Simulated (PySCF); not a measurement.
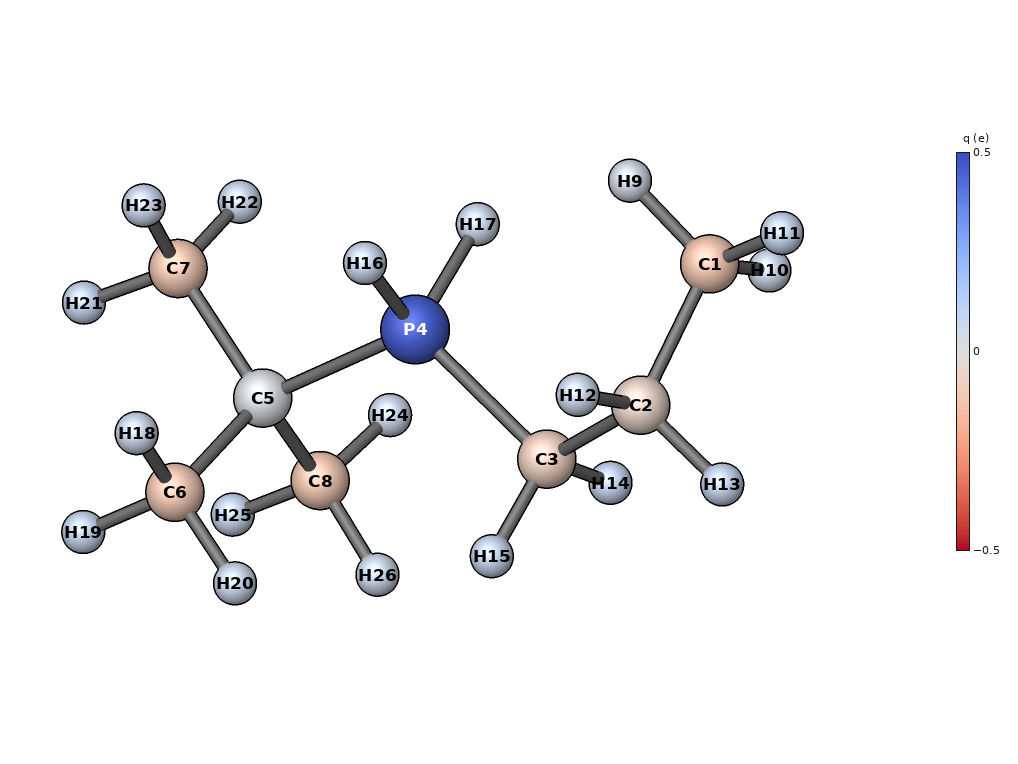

Atoms are coloured by their Hirshfeld charges. The species has charge +1 and is a spin singlet. Computed geometry: GFN2-xTB optimisation. No frequency run is at hand to confirm it as a minimum. Level of theory: PBE0/pcSseg-1, gas phase (PySCF 2.14.0).

Which atom carries the highest charge (most positive or least negative)?

P4 (0.45 e).

And the lowest?

C1 (−0.11 e).

List the Hirshfeld charges.

| atom | value (e) |
| --- | --- |
| C1 | −0.11 |
| C2 | −0.05 |
| C3 | −0.07 |
| P4 | 0.45 |
| C5 | 0.01 |
| C6 | −0.10 |
| C7 | −0.10 |
| C8 | −0.10 |
| H9 | 0.04 |
| H10 | 0.05 |
| H11 | 0.07 |
| H12 | 0.05 |
| H13 | 0.07 |
| H14 | 0.07 |
| H15 | 0.07 |
| H16 | 0.06 |
| H17 | 0.06 |
| H18 | 0.05 |
| H19 | 0.07 |
| H20 | 0.05 |
| H21 | 0.07 |
| H22 | 0.06 |
| H23 | 0.05 |
| H24 | 0.05 |
| H25 | 0.07 |
| H26 | 0.05 |

The geometry is semi-empirical. Around P such bond lengths and angles can be off by a tenth of an ångström or more and by several degrees, and values that hang on the shape move with them.

The PBE0/pcSseg-1 NMR shielding run behind this (26 atoms in its input) took 63 s of wall time on one thread of Arm Neoverse V1, with a peak memory of 1.1 GiB. The host was shared, so the time is rough.
